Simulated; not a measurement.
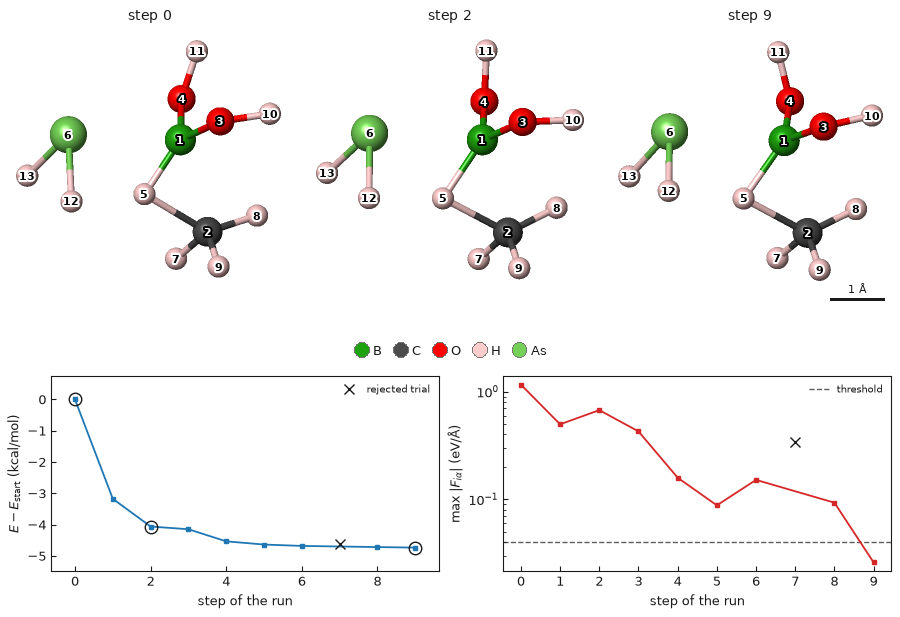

Frames of a constrained relaxation of CH8AsBO2, marked on the history of the run. Style: ball-and-stick. Shown at a tilt.

The reaction that was planned forms B1–As6, C2–H5 and breaks B1–C2, H5–As6 (atoms numbered from 1 in input order).

Level of theory: RKS PBE0-D4/def2-SVP. Set-up: held fixed: the distance between atoms 1 (B) and 6 (As), the distance between atoms 2 (C) and 5 (H), the distance between atoms 1 (B) and 2 (C), the distance between atoms 5 (H) and 6 (As), counting from 1; force threshold 0.04 eV/Å; at most 150 steps.

Q: Describe the path.

A: The largest move after the best rigid fit is that of H11, 0.35 Å. By element the largest moves are H 0.35 Å, O 0.17 Å, As 0.11 Å, B 0.08 Å, C 0.02 Å. Near-neighbour distances that change, for instance: B1–H5 1.228 → 1.332 Å, C2–H8 1.084 → 1.099 Å, As6–H12 1.511 → 1.524 Å, As6–H13 1.514 → 1.527 Å. Among the angles between lasting bonds that change: B1–O3–H10 115.7° → 110.5°, H12–As6–H13 88.7° → 92.9°, O3–B1–H5 120.3° → 117.8°. Among other motions, groups turn about B1–O4 by about 35°. Over 8 accepted moves (9 points after the start) the energy falls by 4.73 kcal/mol. The largest force component left free by the constraints goes from 1.2 to 0.026 eV/Å. The line search rejected the trial step at point 7 of the run, counted from 0. From step 0 to 2: H11 moves most (0.20 Å), energy −4.06 kcal/mol. From step 2 to 9: H11 moves most (0.16 Å), energy −0.67 kcal/mol.

Timing: the PBE0-D4/def2-SVP run behind this (13 atoms in its input) took 17 s (wall time) on 8 threads of Arm Neoverse V1. Launch command: `dft run in.yaml --threads 8 --pin off --events-out ev --progress --plain --max-ram 19148MiB`. The host was shared, so the time is rough. The program was a development build.
